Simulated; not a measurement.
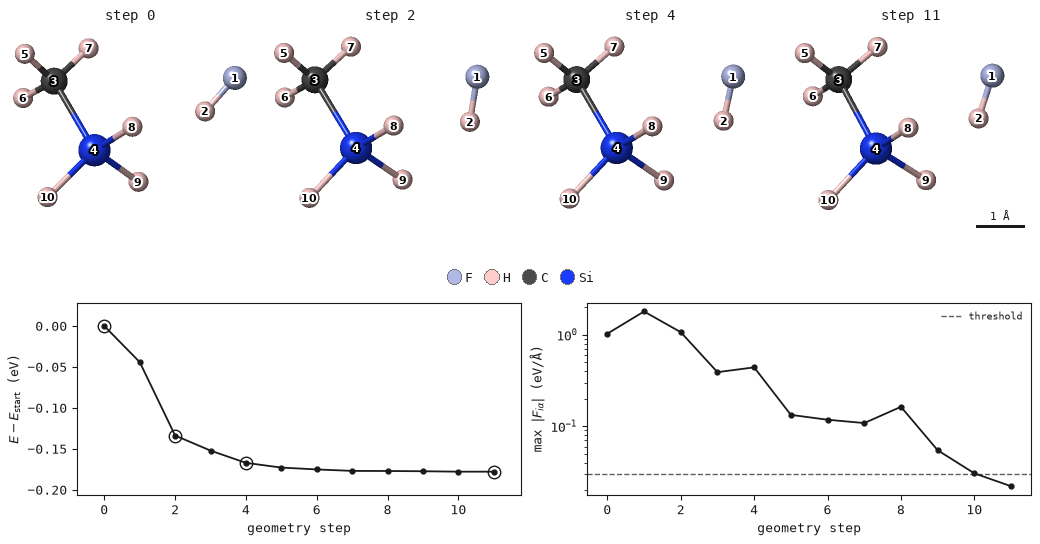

Frames of a relaxation of CH7FSi (coarse preliminary run), marked on the history of the run. The picture is a ball-and-stick view, seen at a tilt.

All numbers below come from an electronic-structure code, RKS PBE-D4/def2-SVP.

Input file:
```yaml
crystal:
  periodic: [false, false, false]
  atoms:
    - {symbol: F, position_ang: [-0.026100, 0.627700, -2.793400]}
    - {symbol: H, position_ang: [-0.464200, 0.165300, -2.106300]}
    - {symbol: C, position_ang: [0.237300, 0.799800, 0.976500]}
    - {symbol: Si, position_ang: [-0.088000, -0.934700, 0.289300]}
    - {symbol: H, position_ang: [1.166900, 0.823400, 1.539500]}
    - {symbol: H, position_ang: [-0.559000, 1.115700, 1.647100]}
    - {symbol: H, position_ang: [0.316800, 1.544300, 0.187200]}
    - {symbol: H, position_ang: [1.039500, -1.375300, -0.535600]}
    - {symbol: H, position_ang: [-1.290500, -0.876700, -0.572600]}
    - {symbol: H, position_ang: [-0.332700, -1.889300, 1.368300]}
basis:
  gaussian: {orbitals: def2-SVP}
hamiltonian: {xc: pbe, dispersion: d4}
relax: {f_tol: 0.03, max_steps: 250}
```

Command:
```bash
dft run in.yaml --threads 4 --pin off --events-out ev --progress --plain --max-ram 9574MiB
```

**Describe the path.**

The energy falls by 0.178 eV in 11 geometry steps. Largest force component: 1 eV/Å at the start, 0.022 eV/Å at the end. The atom that moves furthest after the best rigid fit is F1 (0.49 Å). Largest moves by element: F 0.49 Å, H 0.27 Å, C 0.10 Å, Si 0.07 Å. Near-neighbour distances that change, for instance: Si4–H10 1.461 → 1.504 Å, Si4–H9 1.481 → 1.521 Å, C3–H5 1.087 → 1.108 Å, C3–Si4 1.894 → 1.883 Å. Among the angles between lasting bonds that change: Si4–C3–H7 112.1° → 108.1°, H9–Si4–H10 108.6° → 105.9°. Cost: 10 s on 4 threads of Arm Neoverse V1 (shared host). From step 0 to 2: F1 moves most (0.37 Å), energy −0.134 eV. From step 2 to 4: H2 moves most (0.14 Å), energy −0.033 eV. From step 4 to 11: H2 moves most (0.14 Å), energy −0.011 eV.

```json
{"step": "0", "E − E(0), eV": "0.0000", "largest force component, eV/Å": "1.0262"}
{"step": "1", "E − E(0), eV": "-0.0440", "largest force component, eV/Å": "1.7930"}
{"step": "2", "E − E(0), eV": "-0.1336", "largest force component, eV/Å": "1.0659"}
{"step": "3", "E − E(0), eV": "-0.1520", "largest force component, eV/Å": "0.3898"}
{"step": "4", "E − E(0), eV": "-0.1670", "largest force component, eV/Å": "0.4396"}
{"step": "5", "E − E(0), eV": "-0.1728", "largest force component, eV/Å": "0.1331"}
{"step": "6", "E − E(0), eV": "-0.1750", "largest force component, eV/Å": "0.1178"}
{"step": "7", "E − E(0), eV": "-0.1768", "largest force component, eV/Å": "0.1083"}
{"step": "8", "E − E(0), eV": "-0.1769", "largest force component, eV/Å": "0.1630"}
{"step": "9", "E − E(0), eV": "-0.1772", "largest force component, eV/Å": "0.0547"}
{"step": "10", "E − E(0), eV": "-0.1777", "largest force component, eV/Å": "0.0306"}
{"step": "11", "E − E(0), eV": "-0.1777", "largest force component, eV/Å": "0.0221"}
```
